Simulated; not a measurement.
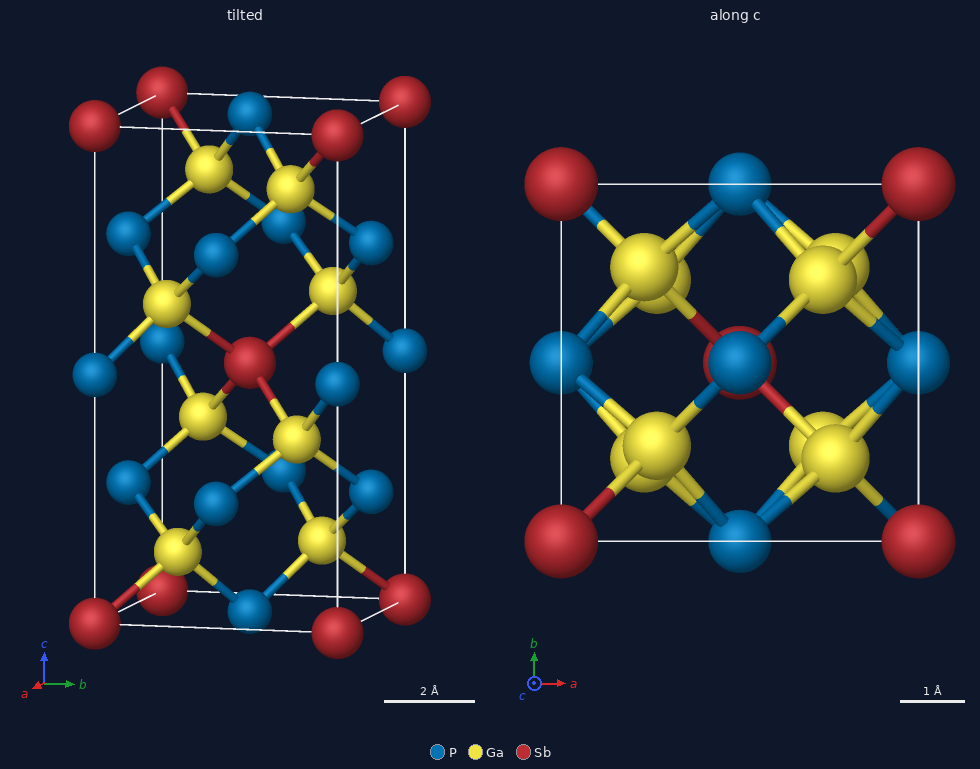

A ball-and-stick picture of a crystal structure, seen slightly off an axis and along the c axis. Lines trace the edges of the conventional unit cell.

Ga4SbP3, space group I-42m (No. 121), a = 5.62 Å, b = 5.62 Å, c = 11.21 Å, α = 90.00°, β = 90.00°, γ = 90.00°.

Calculation details: unnamed code, difference of finished runs, DFT, PBE, plane waves, PAW; a 420 eV plane-wave basis.

> What is the electronic character?

A semiconductor at this level, with a gap of 0.89 eV.

The initial geometry was a structure type filled with these elements by a generator (whether the compound takes this form wasn't checked). Earlier steps of the study may have refined or changed the cell and positions. The program was used for an electronic-structure calculation on it.
